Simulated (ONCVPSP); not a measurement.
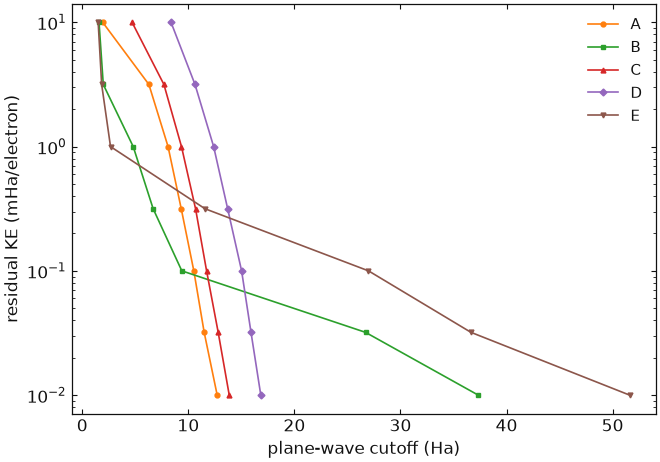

The residual kinetic energy of the d (empty) wave for 5 variants of one potential.

Base settings:

| Property | Result |
| --- | --- |
| Element | tin (Sn) |
| Generator | ONCVPSP 4.0.1 |
| Type | optimised norm-conserving Vanderbilt (ONCV) |
| Functional | PBE |
| Relativity | scalar-relativistic |
| Frozen core | [Kr] 4d10 |
| Valence charge | 4 |
| Reference configuration | 5s2 5p1 (charge +1) |
| Partial waves | 5s: rc 2.15 bohr, ncon 3, nbas 6, qcut 3.6 1/bohr, 2 projectors, debl 3.5 Ha; 5p: rc 2.65 bohr, ncon 4, nbas 7, qcut 3.7 1/bohr, 2 projectors, debl 3.3 Ha; d scattering state at 0.04 Ha: rc 2.55 bohr, ncon 3, nbas 7, qcut 4.3 1/bohr, 2 projectors, debl 1.2 Ha |
| Local potential | polynomial inside 1.95 bohr (lpopt 1, dvloc0 2 Ha) |
| Core correction | Teter function, fcfact 2.25, rcfact 1.35 |

> The variants differ in the qcut of the d channel: 2.60 1/bohr, 4.00 1/bohr, 5.00 1/bohr, 5.40 1/bohr, 6.30 1/bohr. Which curve belongs to which value?

A: 5.00 1/bohr; B: 4.00 1/bohr; C: 5.40 1/bohr; D: 6.30 1/bohr; E: 2.60 1/bohr.

> What did the other tests of these runs give?

A: loose cutoff 5.7 Ha; bound ghosts flagged d; largest test error -101 meV. B: loose cutoff 5.7 Ha; bound ghosts flagged none; largest test error -101 meV. C: loose cutoff 5.7 Ha; bound ghosts flagged d; largest test error -101 meV. D: loose cutoff 5.7 Ha; bound ghosts flagged d; largest test error -101 meV. E: loose cutoff 5.7 Ha; bound ghosts flagged none; largest test error -101 meV. The loose cutoff is the first of the cutoffs at which the residual kinetic energy of the hardest occupied pseudo-wave falls to 1 and 0.1 mHa per electron.

Timing: 6 timed runs behind this needed 3.4 s of wall time each, on one thread (processor not recorded).
